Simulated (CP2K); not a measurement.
# Inner-shell spectrum of 3-cyanopyridine, part 2 of 2

Aim: the absorption lines of gas-phase 3-cyanopyridine (N K edge), atom by atom, and how they depend on functional, basis and the core-level correction.

CP2K 2026.2; core excitations of 3-cyanopyridine by linear-response TDDFT with core-valence separation.

So far. Step 2 (Relaxing the start structure): The optimisation converged. Bond lengths (Å): N1–C2 1.167, C2–C3 1.429, C3–C4 1.405, C3–C8 1.411, C4–C5 1.391, C5–C6 1.398, C6–N7 1.346, N7–C8 1.338, C–H 1.089 to 1.092.

## 4. GW2X correction, N K edge

Level of this step: core excitations by linear-response TDDFT with core-valence separation, all-electron GAPW, PBEh(45%), GW2X correction of the core level (CP2K).

Changed: GW2X switched on. The orbitals of the earlier run with this functional and basis are copied in, so most of the SCF is skipped.

run.inp reads:

```
&GLOBAL
  PROJECT mol
  RUN_TYPE ENERGY
  PRINT_LEVEL LOW
  PREFERRED_DIAG_LIBRARY SCALAPACK
&END GLOBAL
&FORCE_EVAL
  &DFT
    BASIS_SET_FILE_NAME EMSL_BASIS_SETS
    POTENTIAL_FILE_NAME POTENTIAL
    AUTO_BASIS RI_XAS MEDIUM
    CHARGE 0
    &MGRID
      CUTOFF 300
      REL_CUTOFF 50
      NGRIDS 5
    &END MGRID
    &QS
      METHOD GAPW
    &END QS
    &POISSON
      PERIODIC NONE
      PSOLVER WAVELET
    &END POISSON
    &SCF
      SCF_GUESS RESTART
      EPS_SCF 1.0E-07
      MAX_SCF 60
    &END SCF
    &XC
      &XC_FUNCTIONAL
        &HYB_GGA_XC_PBEH
          _BETA 0.45
        &END HYB_GGA_XC_PBEH
      &END XC_FUNCTIONAL
      &HF
        FRACTION 0.45
        &MEMORY
          MAX_MEMORY 6000
        &END MEMORY
      &END HF
    &END XC
    &XAS_TDP
      &DONOR_STATES
        DEFINE_EXCITED BY_INDEX
        ATOM_LIST 1 7
        STATE_TYPES 1s 1s
        N_SEARCH 8
        LOCALIZE
      &END DONOR_STATES
      TAMM_DANCOFF T
      N_EXCITED 30
      GRID N 150 200
      &KERNEL
        RI_REGION 3
        &XC_FUNCTIONAL
          &HYB_GGA_XC_PBEH
            _BETA 0.45
          &END HYB_GGA_XC_PBEH
        &END XC_FUNCTIONAL
        &EXACT_EXCHANGE
          FRACTION 0.45
        &END EXACT_EXCHANGE
      &END KERNEL
      &GW2X
      &END GW2X
    &END XAS_TDP
    &LOCALIZE
    &END LOCALIZE
  &END DFT
  &SUBSYS
    &CELL
      ABC 15 15 15
      PERIODIC NONE
    &END CELL
    &TOPOLOGY
      &CENTER_COORDINATES
      &END CENTER_COORDINATES
    &END TOPOLOGY
    &COORD
      N     3.506115    0.439099   -0.080547
      C     2.353562    0.257720   -0.050741
      C     0.943872    0.026522   -0.018018
      C     0.031349    1.094964    0.009731
      C    -1.328434    0.801108    0.037789
      C    -1.729194   -0.538571    0.033843
      N    -0.869951   -1.574584    0.006338
      C     0.437183   -1.289955   -0.017783
      H     0.390711    2.122905    0.006500
      H    -2.071390    1.597138    0.060711
      H    -2.789626   -0.799221    0.053422
      H     1.125804   -2.137125   -0.041245
    &END COORD
    &KIND N
      BASIS_SET aug-cc-pVDZ
      POTENTIAL ALL
    &END KIND
    &KIND C
      BASIS_SET aug-cc-pVDZ
      POTENTIAL ALL
    &END KIND
    &KIND H
      BASIS_SET aug-cc-pVDZ
      POTENTIAL ALL
    &END KIND
  &END SUBSYS
&END FORCE_EVAL
```

The run is started by

```bash
$ OMP_NUM_THREADS=2 cp2k.psmp -i run.inp -o run.out
```

Numbers of over 12 decimals in the logs are rounded to 6 here.

Output:

```text
 [... SCF ...]
 Total energy:                                              -340.183833
 [...]
  # Start of calculations for donor state of type 1s for atom   1 of kind N
    The following localized MO(s) have been associated with the donor state(s)
    based on the overlap with the components of a minimal STO basis:
                                             Spin   MO index     overlap(sum)
                                                1          2          0.99268
    The next best overlap for spin 1 is 0.00000 for MO with index    1
    Mulliken population analysis retricted to the associated MO(s) yields:
                                                  Spin  MO index     charge
                                                     1         2      0.993
    - GW2X correction for donor MO with spin  1 and MO index    2:
                             iteration                convergence (eV)
                                     1                       13.327962
                                     2                        4.071835
                                     3                        0.125768
                                     4                        0.000096
      Final GW2X shift for this donor MO (eV):   5.290030
    Calculations done:
    First singlet XAS excitation energy (eV):                400.469273
    Ionization potentials for XPS (GW2X):                    406.320095
  # Start of calculations for donor state of type 1s for atom   7 of kind N
    The following localized MO(s) have been associated with the donor state(s)
    based on the overlap with the components of a minimal STO basis:
                                             Spin   MO index     overlap(sum)
                                                1          1          0.99184
    The next best overlap for spin 1 is 0.00000 for MO with index    1
    Mulliken population analysis retricted to the associated MO(s) yields:
                                                  Spin  MO index     charge
                                                     1         1      0.992
    - GW2X correction for donor MO with spin  1 and MO index    1:
                             iteration                convergence (eV)
                                     1                       13.823290
                                     2                        4.015889
                                     3                        0.111520
                                     4                        0.000070
      Final GW2X shift for this donor MO (eV):   4.837420
    Calculations done:
    First singlet XAS excitation energy (eV):                399.656559
    Ionization potentials for XPS (GW2X):                    406.216371
  !===========================================================================!
  !     End of TDDFPT driven X-rays absorption spectroscopy calculations      !
  !===========================================================================!
 ENERGY| Total FORCE_EVAL ( QS ) energy [hartree]           -338.445587
```

The job ended after 33 s (2 threads of Arm Neoverse V2, shared host; peak memory 3.1 GiB).

The closing ENERGY line (-338.446 Ha) differs from the SCF total energy (-340.184 Ha); it is printed after the GW2X step and isn't used here.

Against PBEh(45%) in aug-cc-pVDZ, the leading lines move by +5.29 eV (N1, to 400.47) and +4.84 eV (N7, to 399.66).

| atom | GW2X shift (eV) | core ionisation energy (eV) | leading line (eV) | term value (eV) |
| --- | --- | --- | --- | --- |
| N1 | 5.29 | 406.32 | 400.47 | 5.85 |
| N7 | 4.84 | 406.22 | 399.66 | 6.56 |

## 5. Another basis, N K edge

Changed: basis from aug-cc-pVDZ to pc-2.

run.inp reads:

```
&GLOBAL
  PROJECT mol
  RUN_TYPE ENERGY
  PRINT_LEVEL LOW
  PREFERRED_DIAG_LIBRARY SCALAPACK
&END GLOBAL
&FORCE_EVAL
  &DFT
    BASIS_SET_FILE_NAME EMSL_BASIS_SETS
    POTENTIAL_FILE_NAME POTENTIAL
    AUTO_BASIS RI_XAS MEDIUM
    CHARGE 0
    &MGRID
      CUTOFF 300
      REL_CUTOFF 50
      NGRIDS 5
    &END MGRID
    &QS
      METHOD GAPW
    &END QS
    &POISSON
      PERIODIC NONE
      PSOLVER WAVELET
    &END POISSON
    &SCF
      SCF_GUESS ATOMIC
      EPS_SCF 1.0E-07
      MAX_SCF 60
    &END SCF
    &XC
      &XC_FUNCTIONAL
        &HYB_GGA_XC_PBEH
          _BETA 0.45
        &END HYB_GGA_XC_PBEH
      &END XC_FUNCTIONAL
      &HF
        FRACTION 0.45
        &MEMORY
          MAX_MEMORY 6000
        &END MEMORY
      &END HF
    &END XC
    &XAS_TDP
      &DONOR_STATES
        DEFINE_EXCITED BY_INDEX
        ATOM_LIST 1 7
        STATE_TYPES 1s 1s
        N_SEARCH 8
        LOCALIZE
      &END DONOR_STATES
      TAMM_DANCOFF T
      N_EXCITED 30
      GRID N 150 200
      &KERNEL
        RI_REGION 3
        &XC_FUNCTIONAL
          &HYB_GGA_XC_PBEH
            _BETA 0.45
          &END HYB_GGA_XC_PBEH
        &END XC_FUNCTIONAL
        &EXACT_EXCHANGE
          FRACTION 0.45
        &END EXACT_EXCHANGE
      &END KERNEL
    &END XAS_TDP
    &LOCALIZE
    &END LOCALIZE
  &END DFT
  &SUBSYS
    &CELL
      ABC 15 15 15
      PERIODIC NONE
    &END CELL
    &TOPOLOGY
      &CENTER_COORDINATES
      &END CENTER_COORDINATES
    &END TOPOLOGY
    &COORD
      N     3.506115    0.439099   -0.080547
      C     2.353562    0.257720   -0.050741
      C     0.943872    0.026522   -0.018018
      C     0.031349    1.094964    0.009731
      C    -1.328434    0.801108    0.037789
      C    -1.729194   -0.538571    0.033843
      N    -0.869951   -1.574584    0.006338
      C     0.437183   -1.289955   -0.017783
      H     0.390711    2.122905    0.006500
      H    -2.071390    1.597138    0.060711
      H    -2.789626   -0.799221    0.053422
      H     1.125804   -2.137125   -0.041245
    &END COORD
    &KIND N
      BASIS_SET pc-2
      POTENTIAL ALL
    &END KIND
    &KIND C
      BASIS_SET pc-2
      POTENTIAL ALL
    &END KIND
    &KIND H
      BASIS_SET pc-2
      POTENTIAL ALL
    &END KIND
  &END SUBSYS
&END FORCE_EVAL
```

Output:

```text
 [... SCF ...]
 Total energy:                                              -340.258637
 [...]
  # Start of calculations for donor state of type 1s for atom   1 of kind N
    The following localized MO(s) have been associated with the donor state(s)
    based on the overlap with the components of a minimal STO basis:
                                             Spin   MO index     overlap(sum)
                                                1          2          0.99872
[...]
Mulliken population analysis retricted to the associated MO(s) yields:
                                                  Spin  MO index     charge
                                                     1         1      0.999
    Calculations done:
    First singlet XAS excitation energy (eV):                394.363319
  !===========================================================================!
  !     End of TDDFPT driven X-rays absorption spectroscopy calculations      !
  !===========================================================================!
 ENERGY| Total FORCE_EVAL ( QS ) energy [hartree]           -340.258637
```

Run time: 2.3 min. Hardware: 2 threads; peak memory 4.7 GiB.

Against PBEh(45%) in aug-cc-pVDZ, the leading lines move by -0.49 eV (N1, to 394.69) and -0.46 eV (N7, to 394.36); the strength of N1's goes from 0.0464 to 0.0491.

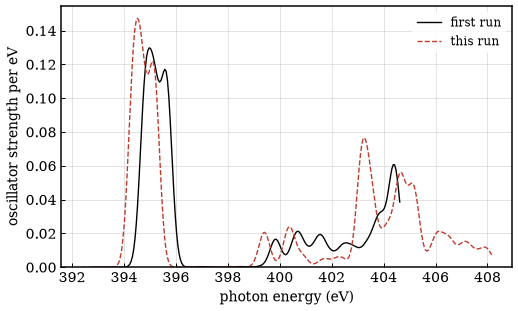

This run beside the first.

## 6. The N K edge level by level

| level | exact exchange (%) | N1 (eV) | N7 (eV) |
| --- | --- | --- | --- |
| PBEh(45%) | 45 | 395.18 | 394.82 |
| PBEh(45%) + GW2X | 45 | 400.47 | 399.66 |

Leading lines.

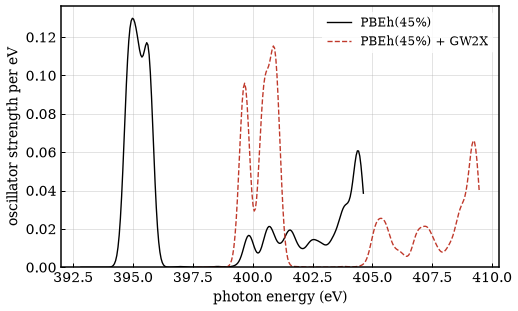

The spectrum at each level.

## 7. Outcome

```
N 1s ionisation energy, PBEh(45%) + GW2X  : N1 406.32 and N7 406.22 eV
N K edge, leading lines, PBEh(45%) + GW2X : N1 400.47 eV and N7 399.66 eV
```

What this shows: At PBEh(45%) + GW2X the leading lines run from N7 (bonded to 2 C) to N1 (bonded to C) over 0.81 eV. Not shown: BHandHLYP at the N K edge, which gave a spurious low root or one that runs against the share of exact exchange. Lines are vertical, at one geometry, with no vibrational structure. GW2X ionisation energies and lines can be off by 1 to 2 eV either way, and a good line position may hide errors that cancel. These values hold no scalar relativity, about 0.2 eV for N 1s. Rydberg lines, and the discretised continuum above threshold, depend on the basis and the box.

[Banner, clock and machine lines of the logs are left out without a mark of their own.]

[Logs are printed without paths, hosts, clocks, repeated set-up lines and the standing remarks that a program may print on its own settings, such as how far it seeks lower states.]

[Hosts, paths, dates, database ids (printed as entryN), source tags and the programs' standing remarks are cut or masked in the printed files.]
